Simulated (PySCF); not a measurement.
## NMR shielding calculation, with input and output: C₅H₈Si

C₅H₈Si, SMILES C[SiH]1C=CC=C1, computed with GIAO PBE0/pcSseg-1 NMR shielding, non-relativistic, gas phase (PySCF 2.14.0).

The geometry comes from this level: GFN2-xTB, MD frame at 425 fs, 600 K. It belongs to a series of runs on one base structure; here: MD frame at 425 fs, 600 K. Figures and captions count atoms from 1; the log counts them from 0 in places.

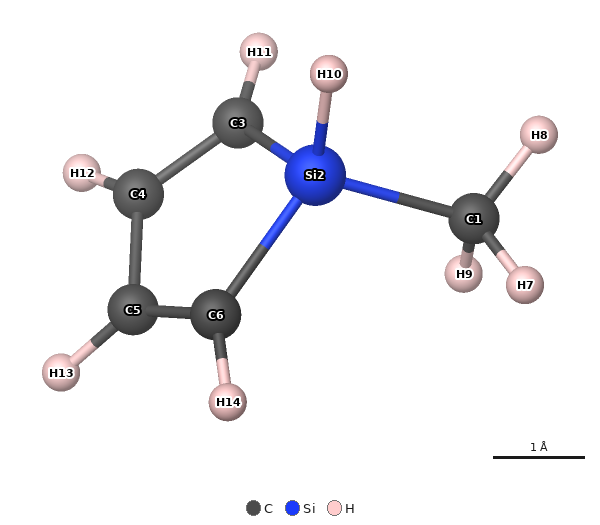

Fig. 1: The input geometry (ball-and-stick view, seen at a tilt; atoms are numbered from 1 in the order of the input). Bond lengths as drawn: C–C 1.34 to 1.52 Å, C–H 1.07 to 1.18 Å, C–Si 1.90 to 1.91 Å and H–Si 1.46 Å.

The input
```
{"job": {"kind": "nmr", "xc": "PBE0", "basis": "pcSseg-1", "pop": false}, "charge": 0, "multiplicity": 1}
C      2.046000    -0.570800    -0.014800
Si     0.456600    -0.208600     0.970700
C     -0.876000    -0.155800    -0.403000
C     -1.755800    -1.061500     0.064800
C     -1.344300    -2.090000     1.106500
C     -0.222600    -1.785300     1.773700
H      2.863800    -1.065100     0.477500
H      2.491500     0.369700    -0.571800
H      1.833400    -1.377300    -0.692600
H      0.618400     1.104400     1.596700
H     -0.996800     0.460100    -1.281900
H     -2.608400    -1.120500    -0.590700
H     -2.069500    -2.967500     1.056600
H      0.241900    -2.555500     2.457500
```

The first line tells a small driver script what to run in PySCF; the rest is the geometry in Å.

Hardware: 1 CPU thread, shared host.

Launch command:
```bash
OMP_NUM_THREADS=1 python <driver script> task.json out
```

Log
```
coarse grid: 12016 points
cycle   1  E = -484.2817028930  dE =  5.477e-01  |g| = 4.536e-01  |ddm| = 3.373e+00
cycle   2  E = -484.2625635734  dE =  1.914e-02  |g| = 5.263e-01  |ddm| = 8.719e-01
cycle   3  E = -484.3355585382  dE = -7.299e-02  |g| = 7.733e-02  |ddm| = 5.127e-01
cycle   4  E = -484.3368163065  dE = -1.258e-03  |g| = 3.711e-02  |ddm| = 9.839e-02
cycle   5  E = -484.3371801887  dE = -3.639e-04  |g| = 5.422e-03  |ddm| = 3.575e-02
cycle   6  E = -484.3371872313  dE = -7.043e-06  |g| = 1.187e-03  |ddm| = 6.680e-03
final grid: 110944 points
cycle   7  E = -484.3734303102  dE = -1.833e-05  |g| = 6.387e-03  |ddm| = 2.253e-02
cycle   8  E = -484.3734268635  dE =  3.447e-06  |g| = 7.368e-03  |ddm| = 1.184e-02
cycle   9  E = -484.3734411952  dE = -1.433e-05  |g| = 5.427e-04  |ddm| = 6.429e-03
cycle  10  E = -484.3734412456  dE = -5.034e-08  |g| = 3.054e-04  |ddm| = 6.727e-04
cycle  11  E = -484.3734412690  dE = -2.341e-08  |g| = 5.436e-05  |ddm| = 2.775e-04
cycle  12  E = -484.3734412697  dE = -6.809e-10  |g| = 2.194e-05  |ddm| = 6.656e-05
```

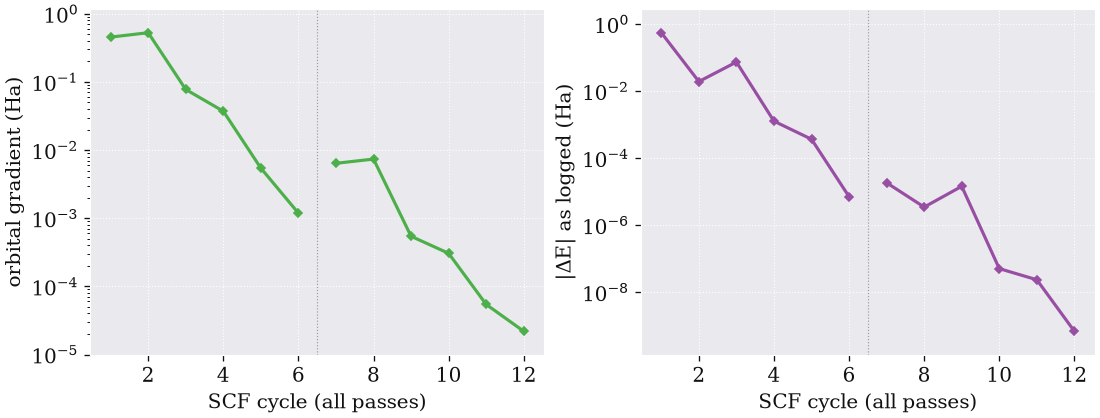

Fig. 2: Convergence of the self-consistent field: orbital gradient and size of the energy change against the SCF cycle. The dotted line marks the change from a coarse to the final integration grid. The first 6 cycles use a coarse grid, the final grid takes over at cycle 7, and the field converges after 12 cycles in all.

```
converged SCF energy = -484.3734412697

GIAO shielding tensors (ppm)
atom      isotropic    diamagn.    paramagn.     s11        s22        s33       span
  0 C      187.059     250.740     -63.682    176.491    185.223    199.462     22.971
  1 Si     362.302     880.592    -518.290    284.465    374.350    428.090    143.625
  2 C       26.204     261.226    -235.022   -124.138     34.304    168.445    292.582
  3 C       23.624     258.615    -234.991   -110.179     42.789    138.261    248.440
  4 C       25.862     258.808    -232.947    -82.909     26.551    133.943    216.852
  5 C       55.966     260.988    -205.022    -44.814     46.396    166.315    211.130
  6 H       31.420      28.980       2.441     26.822     28.623     38.817     11.995
  7 H       29.265      27.970       1.295     25.008     26.300     36.487     11.479
  8 H       31.900      32.109      -0.208     27.344     30.531     37.825     10.481
  9 H       26.380      28.778      -2.398     23.722     24.312     31.106      7.384
 10 H       23.686      33.630      -9.944     18.477     25.957     26.626      8.149
 11 H       24.012      32.228      -8.216     19.504     22.268     30.264     10.760
 12 H       23.103      28.276      -5.173     21.696     22.914     24.701      3.005
 13 H       24.780      27.918      -3.139     23.289     25.357     25.692      2.404
```

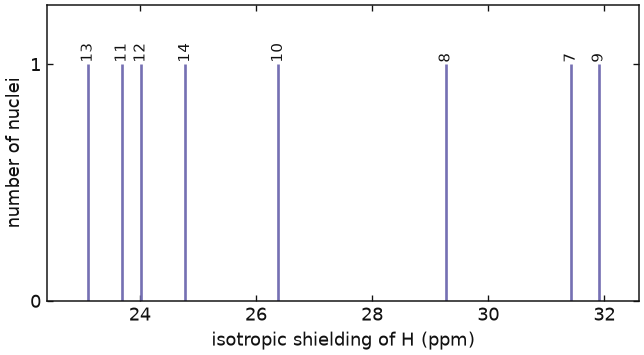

Fig. 3: Isotropic shieldings of the hydrogen nuclei in this fixed geometry, labelled by atom number; shielding grows to the right, so chemical shift grows to the left. The least shielded is H13 (23.1 ppm), the most shielded H9 (31.9 ppm).

Summary

```json
{"quantity": "outcome", "value": "converged"}
{"quantity": "total energy", "value": "−484.373441 hartree"}
{"quantity": "HOMO", "value": "−6.83 eV"}
{"quantity": "LUMO", "value": "−1.36 eV"}
{"quantity": "dipole moment", "value": "0.63 D"}
{"quantity": "isotropic shielding, C", "value": "23.6 to 187.1 ppm"}
{"quantity": "isotropic shielding, Si", "value": "362.3 ppm"}
{"quantity": "isotropic shielding, H", "value": "23.1 to 31.9 ppm"}
{"quantity": "wall time", "value": "33 s"}
{"quantity": "peak memory", "value": "0.73 GiB"}
```

Hardware used: one thread of Intel Xeon at 2.5 GHz. The machine was shared with other jobs.
